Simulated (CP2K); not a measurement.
# H2Se2 (SMILES [SeH][SeH]) at GFN1-xTB

Aim: the energy change on altering one bond length of H2Se2 at GFN1-xTB, from 2 runs. 

The calculation is run with CP2K 2026.2.

2 further runs of the same task are left out: 2 set aside as unsound or not needed.

## Step 1: The molecule

H2Se2: 4 atoms, total charge 0, spin state singlet. SMILES: `[SeH][SeH]`. The shape comes from GFN2-xTB, which is rough for such elements, and wasn't checked as a minimum.

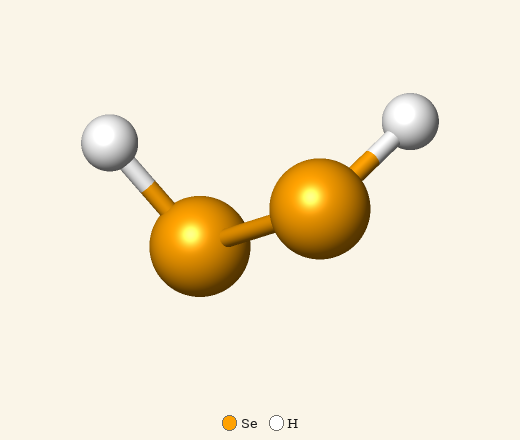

The structure, seen from a chosen angle (selenium orange, hydrogen white).

## Step 2: Energy and forces at GFN1-xTB

Input file molecule.xyz:

```xyz
4

Se     0.476880    -1.086680     0.390720
Se     0.489110     1.148230    -0.046710
H     -0.836180    -1.147550     1.021410
H     -0.129820     1.086000    -1.365420
```

Input file qs.inp:

```
&GLOBAL
  PROJECT qs
  RUN_TYPE ENERGY_FORCE
  PRINT_LEVEL MEDIUM
&END GLOBAL

&FORCE_EVAL
  METHOD Quickstep
  &DFT
    CHARGE 0
    MULTIPLICITY 1
    &QS
      METHOD XTB
      EPS_DEFAULT 1.0E-10
      &XTB
        GFN_TYPE 1
        CHECK_ATOMIC_CHARGES F
      &END XTB
    &END QS
    &POISSON
      PERIODIC NONE
      POISSON_SOLVER ANALYTIC
    &END POISSON
    &SCF
      SCF_GUESS ATOMIC
      EPS_SCF 1.0E-06
      MAX_SCF 80
      ADDED_MOS 2
      &DIAGONALIZATION
        ALGORITHM STANDARD
      &END DIAGONALIZATION
      &MIXING
        METHOD DIRECT_P_MIXING
        ALPHA 0.4
      &END MIXING
      &SMEAR ON
        METHOD FERMI_DIRAC
        ELECTRONIC_TEMPERATURE [K] 300
      &END SMEAR
    &END SCF
    &PRINT
      &MOMENTS
        PERIODIC F
        REFERENCE COM
        MAX_MOMENT 1
      &END MOMENTS
      &MO ON
        ENERGIES T
        OCCUPATION_NUMBERS T
        NDIGITS 6
        &EACH
          QS_SCF 0
        &END EACH
        ADD_LAST NUMERIC
      &END MO
      &HIRSHFELD OFF
      &END HIRSHFELD
    &END PRINT
  &END DFT
  &SUBSYS
    &CELL
      ABC [angstrom] 9.3 10.3 10.4
      PERIODIC NONE
    &END CELL
    &TOPOLOGY
      COORD_FILE_NAME molecule.xyz
      COORD_FILE_FORMAT XYZ
      &CENTER_COORDINATES
      &END CENTER_COORDINATES
    &END TOPOLOGY
  &END SUBSYS
  &PRINT
    &FORCES ON
    &END FORCES
  &END PRINT
&END FORCE_EVAL
```

Launch:

```
OMP_NUM_THREADS=1 cp2k.psmp -i qs.inp > qs.out 2>&1
```

Output:

```text
CP2K| version string:                                       CP2K version 2026.2
[...]
 GLOBAL| Method name                                                        CP2K
[...]
 GLOBAL| Run type                                                   ENERGY_FORCE
[...]
                             - Atoms:                                          4
[...]
                             - Spherical basis functions:                     22
[...]
 Number of electrons:                                                         14
[...]
     1 P_Mix/Diag. 0.40E+00    0.0     0.02598433        -7.7788295909 -7.78E+00
[...]
     8 DIIS/Diag.  0.62E-07    0.0     0.00000003        -7.7789438005 -1.13E-11
  *** SCF run converged in     8 steps ***
[...]
  Fermi energy:                                                -0.25399257338560
[...]
 TB_DIPOLE| Moment [Debye]         -0.18881350      -0.01227585      -0.06700942
 TB_DIPOLE| Derivative [a.u.]       0.00000000       0.00000000       0.00000000
[...]
 ENERGY| Total FORCE_EVAL ( QS ) energy [hartree]             -7.778943800548598
 FORCES| Atomic forces [hartree/bohr]
 FORCES|   Atom     x               y               z               |f|
 FORCES|      1 -2.38852927E-03 -7.57663687E-03  3.13366439E-03   8.53992686E-03
 FORCES|      2 -7.01956325E-04  7.41873912E-03 -4.26579252E-03   8.58646718E-03
 FORCES|      3  2.08796237E-03 -6.89909095E-04 -8.52788054E-04   2.35856077E-03
 FORCES|      4  1.00252322E-03  8.47806847E-04  1.98491619E-03   2.37985746E-03
 FORCES| Sum     2.08166817E-17 -2.68882139E-17 -1.51788304E-17
 FORCES| Total atomic force                                       3.72385174E-17
[...]
```

It took 0.52 s on 1 thread of Arm Neoverse N1, shared host; peak memory 0.15 GiB.

## Step 3: The distorted shape at the same level

Input file molecule.xyz:

```xyz
4

Se     0.475657    -1.310187     0.434466
Se     0.489110     1.148230    -0.046710
H     -0.837403    -1.371057     1.065156
H     -0.129820     1.086000    -1.365420
```

Input file molecule.inp:

```
&GLOBAL
   PROJECT molecule
   RUN_TYPE ENERGY_FORCE
   PRINT_LEVEL MEDIUM
&END GLOBAL

&FORCE_EVAL
   METHOD QS
   &DFT
      CHARGE 0
      MULTIPLICITY 1
      &QS
         METHOD XTB
         EPS_DEFAULT 1.0E-10
         &XTB
            GFN_TYPE 1
            CHECK_ATOMIC_CHARGES F
         &END XTB
      &END QS
      &POISSON
         PERIODIC NONE
         POISSON_SOLVER ANALYTIC
      &END POISSON
      &SCF
         SCF_GUESS ATOMIC
         EPS_SCF 1.0E-06
         MAX_SCF 80
         ADDED_MOS 2
         &DIAGONALIZATION
            ALGORITHM STANDARD
         &END DIAGONALIZATION
         &MIXING
            METHOD DIRECT_P_MIXING
            ALPHA 0.4
         &END MIXING
         &SMEAR ON
            METHOD FERMI_DIRAC
            ELECTRONIC_TEMPERATURE [K] 300
         &END SMEAR
      &END SCF
      ! extra output
      &PRINT
         &MOMENTS
            PERIODIC F
            REFERENCE COM
            MAX_MOMENT 1
         &END MOMENTS
         &MO ON
            ENERGIES T
            OCCUPATION_NUMBERS T
            NDIGITS 6
            &EACH
               QS_SCF 0
            &END EACH
            ADD_LAST NUMERIC
         &END MO
         &HIRSHFELD OFF
         &END HIRSHFELD
      &END PRINT
   &END DFT
   ! structure
   &SUBSYS
      &CELL
         ABC [angstrom] 9.3 10.5 10.4
         PERIODIC NONE
      &END CELL
      &TOPOLOGY
         COORD_FILE_NAME molecule.xyz
         COORD_FILE_FORMAT XYZ
         &CENTER_COORDINATES
         &END CENTER_COORDINATES
      &END TOPOLOGY
   &END SUBSYS
   &PRINT
      &FORCES ON
      &END FORCES
   &END PRINT
&END FORCE_EVAL
```

Launch:

```
OMP_NUM_THREADS=1 cp2k.psmp -i molecule.inp -o molecule.out
```

Output:

```text
CP2K| version string:                                       CP2K version 2026.2
[...]
 GLOBAL| Method name                                                        CP2K
[...]
 GLOBAL| Run type                                                   ENERGY_FORCE
[...]
                             - Atoms:                                          4
[...]
                             - Spherical basis functions:                     22
[...]
 Number of electrons:                                                         14
[...]
     1 P_Mix/Diag. 0.40E+00    0.0     0.04610808        -7.7707261872 -7.77E+00
[...]
     8 DIIS/Diag.  0.97E-07    0.0     0.00000004        -7.7710989057 -1.62E-10
  *** SCF run converged in     8 steps ***
[...]
  Fermi energy:                                                -0.29207837527014
[...]
 TB_DIPOLE| Moment [Debye]         -0.27262003      -0.01752967      -0.09690779
 TB_DIPOLE| Derivative [a.u.]       0.00000000       0.00000000       0.00000000
[...]
 ENERGY| Total FORCE_EVAL ( QS ) energy [hartree]             -7.771098905657324
 FORCES| Atomic forces [hartree/bohr]
 FORCES|   Atom     x               y               z               |f|
 FORCES|      1 -1.62254150E-03  3.52720918E-02 -7.41746516E-03   3.60800760E-02
 FORCES|      2 -1.90282285E-03 -3.54676397E-02  6.13058545E-03   3.60438383E-02
 FORCES|      3  2.41353825E-03  2.21197320E-03 -1.60168931E-03   3.64464003E-03
 FORCES|      4  1.11182610E-03 -2.01642528E-03  2.88856902E-03   3.69404375E-03
 FORCES| Sum     3.14418630E-17  1.38777878E-17 -3.72965547E-17
 FORCES| Total atomic force                                       5.07170261E-17
[...]
```

Run time: 0.55 s. Hardware: 1 thread of Arm Neoverse N1, shared host; peak memory 0.15 GiB.

## Step 4: Summary of results

Level: GFN1-xTB.

| quantity | value |
| --- | --- |
| first shape: total energy | -7.77894 Eh |
| first shape: dipole moment (from atomic charges alone) | 0.20 D |
| first shape: HOMO energy | -10.15 eV |
| first shape: LUMO energy | -6.00 eV |
| first shape: HOMO–LUMO gap | 4.16 eV |
| first shape: dispersion energy | -2.72 kJ/mol |
| first shape: largest force on an atom | 0.442 eV/Å |
| distorted shape: total energy | -7.77110 Eh |
| distorted shape: dipole moment (from atomic charges alone) | 0.29 D |
| distorted shape: HOMO energy | -10.20 eV |
| distorted shape: LUMO energy | -7.03 eV |
| distorted shape: HOMO–LUMO gap | 3.16 eV |
| distorted shape: dispersion energy | -2.70 kJ/mol |
| distorted shape: largest force on an atom | 1.855 eV/Å |
| energy change with the Se1–Se2 bond stretched from 2.277 to 2.505 Å | 0.213 eV |

**Reading.** With the Se1–Se2 bond stretched from 2.277 to 2.505 Å the energy rises by 0.21 eV (20.6 kJ/mol). The first shape isn't relaxed at this level, so the change isn't measured from a minimum. The largest force (first shape) is 0.44 eV/Å: the shape isn't a stationary point for this species at this level. The dipole (first shape) comes from point charges on the atoms alone, without atomic dipoles, so it is partial. The dipole (distorted shape) comes from point charges on the atoms alone, without atomic dipoles, so it is partial.
